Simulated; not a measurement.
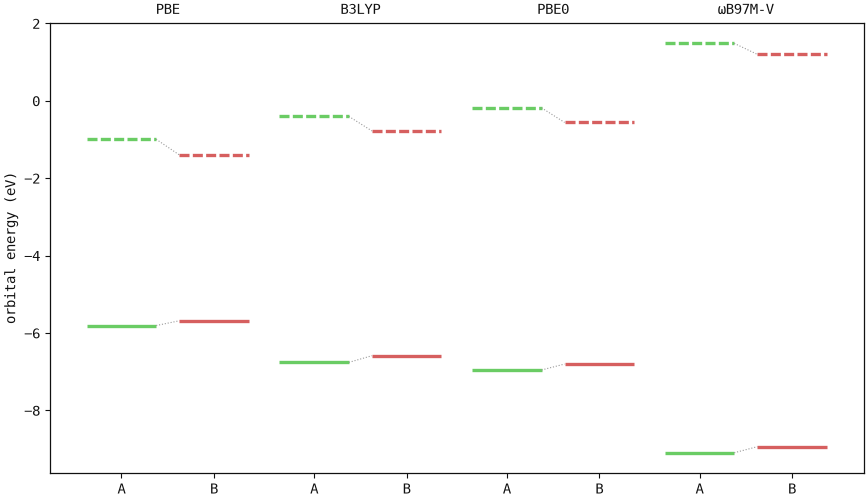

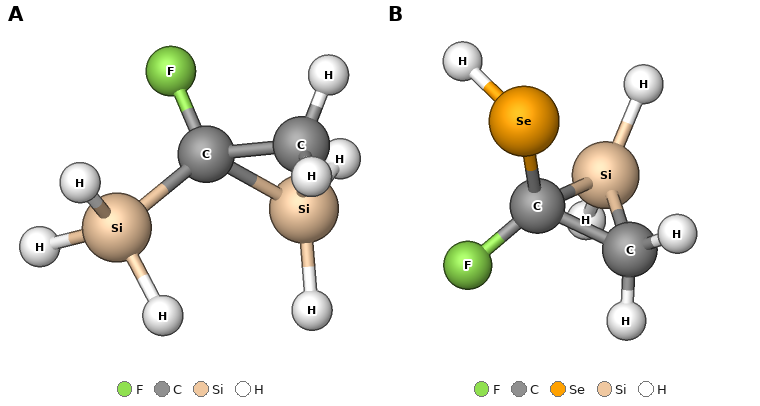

One change: A, C₂H₇FSi₂ (SMILES F[C@]1([SiH3])C[SiH2]1), becomes B, C₂H₅FSeSi (SMILES F[C@@]1([SeH])C[SiH2]1). SiH₃ on C is replaced by SeH. HOMO (solid) and LUMO (dashed) computed in def2-TZVPP at PBE0-D4/def2-TZVP geometries, both minima by their frequencies, gas phase. Empty levels above zero depend strongly on the basis.

> What does the change do to HOMO and LUMO?

PBE: the HOMO rises by 0.12 eV, the LUMO falls by 0.40 eV, and the separation goes from 4.81 to 4.29 eV. B3LYP: the HOMO rises by 0.17 eV, the LUMO falls by 0.38 eV, and the separation goes from 6.36 to 5.81 eV. PBE0: the HOMO rises by 0.15 eV, the LUMO falls by 0.38 eV, and the separation goes from 6.77 to 6.24 eV. ωB97M-V: the HOMO rises by 0.16 eV, the LUMO falls by 0.28 eV, and the separation goes from 10.58 to 10.14 eV.

> Do the functionals agree on the effect?

They agree on the direction for both levels; the HOMO shift lies between 0.12 and 0.17 eV and the LUMO shift between −0.40 and −0.28 eV, while the separations themselves differ by up to 5.9 eV between functionals.
